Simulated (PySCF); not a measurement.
C₄H₇N₃Si (SMILES Cc1nnncc1[SiH3])

The calculation's input:

```
{"job": {"kind": "uv", "xc": "B3LYP", "basis": "def2-SVPD", "nstates": 8, "ntriplets": 3}, "charge": 0, "multiplicity": 1}
C     -0.550322    -1.862386     0.153674
C      0.504738    -0.819633     0.028934
N      1.763696    -1.248645    -0.005466
N      2.747695    -0.422806    -0.112745
N      2.568404     0.851050    -0.190591
C      1.339781     1.349110    -0.160666
C      0.207167     0.549131    -0.049510
Si    -1.541781     1.259310    -0.009636
H     -1.222637    -1.815733    -0.701271
H     -0.088911    -2.844860     0.200381
H     -1.138737    -1.692094     1.053674
H      1.272018     2.426849    -0.229773
H     -1.423972     2.711550    -0.112835
H     -2.281814     0.702702    -1.142394
H     -2.159737     0.864447     1.256312
```

Run with:

```sh
OMP_NUM_THREADS=1 python probes_run.py task.json out
```

Geometry: GFN2-xTB.

Level of theory: B3LYP/def2-SVPD, SCF density, gas phase in PySCF.

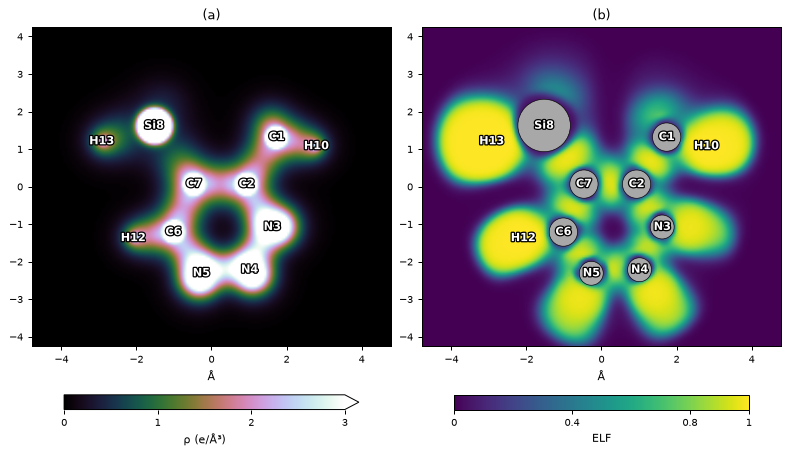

Figure 1. (a) total electron density; (b) electron localisation function on the plane of atoms C7, C6 and H12. Grey discs cover the atomic cores in the ELF map.

### Read the bonding off the picture.

Atoms in the plane: C, N, Si and H. N–N (1.29 Å): the density is about 2.9 e/Å³ at the midpoint; the ELF peaks at about 0.90 between the atoms: a covalent bond. C–N (1.33 Å): ρ at the midpoint is about 2.5 e/Å³; the ELF peaks at about 0.95 between the atoms, as expected for a covalent bond. C–C (1.39 Å): ρ at the midpoint is about 2.1 e/Å³; the ELF peaks at about 0.95 between the atoms, as expected for localised, covalent bonding. C–Si (1.89 Å): ρ at the midpoint is about 0.94 e/Å³; the ELF peaks at about 1 between the atoms: a shared electron pair. C–H (1.08 Å): ρ is about 2.1 e/Å³ halfway; the ELF climbs to about 1 towards the hydrogen, as it does in any bond to H; a covalent bond by its length. The ELF also peaks beside N5, N4 and N3, away from the bonds: lone-pair regions.

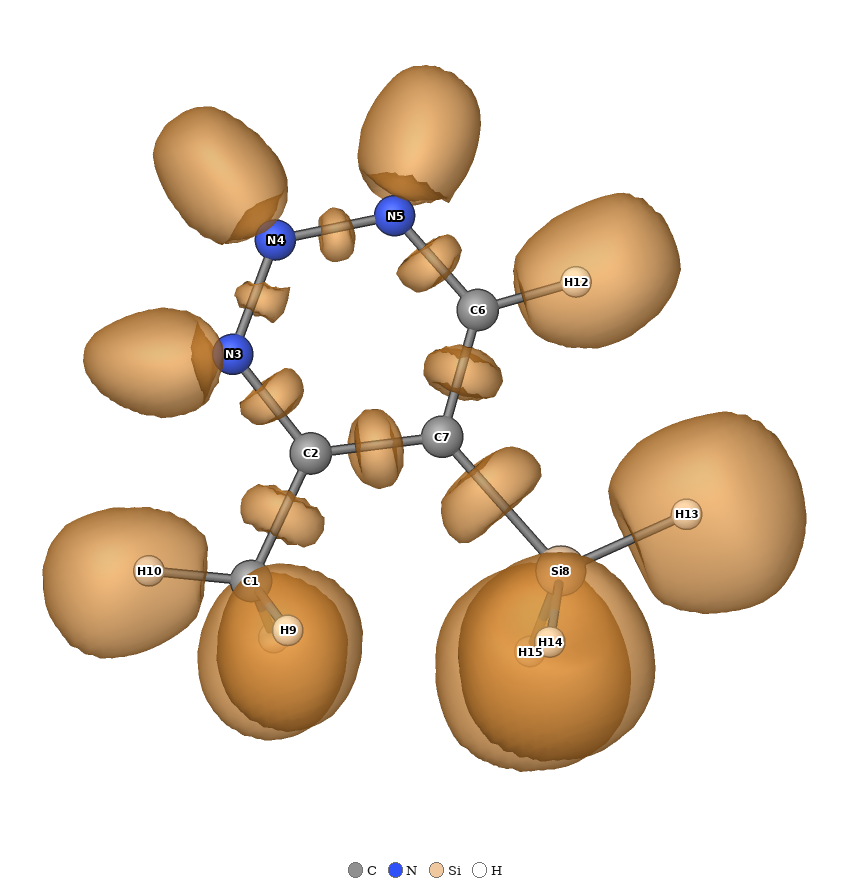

Figure 2. Isosurface of the electron localisation function at 0.8 (orange), seen across its widest extent. Only the valence region is drawn (cores and ρ < 0.01 e/Å³ removed).

### Identify the bonds, lone pairs and shells in this picture.

The surface consists of three regions between bonded C–C atoms (shared pairs), two regions between bonded C–N atoms (shared pairs), one region between bonded C–Si atoms (shared pairs), two regions between bonded N–N atoms (shared pairs), seven regions around hydrogen nuclei and three lobes on N, pointing away from the bonds (lone pairs).

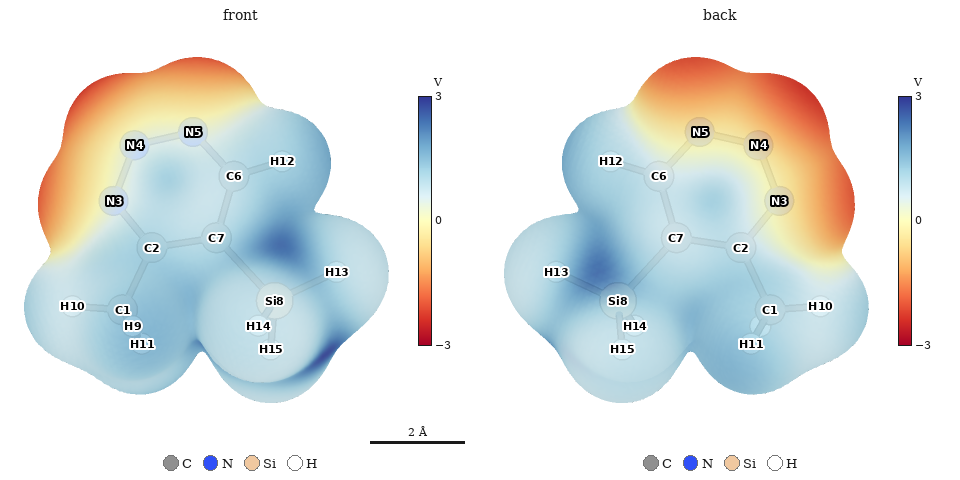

Figure 3. The molecular electrostatic potential painted on the density surface at 0.004 e/bohr³, seen from the front and from behind; red is negative and blue positive.

### Where is the surface potential most negative and most positive?

The most negative region (about −2.3 V) lies over N4, the most positive (about +2.5 V) over Si8. N4 is a likely acceptor of a hydrogen bond.

Time and hardware: the TDDFT B3LYP/def2-SVPD run behind this (15 atoms in its input) took 44 s (wall time) on one thread of Arm Neoverse V1, with a peak memory of 0.89 GiB. The host was shared with other jobs, which can slow a run.
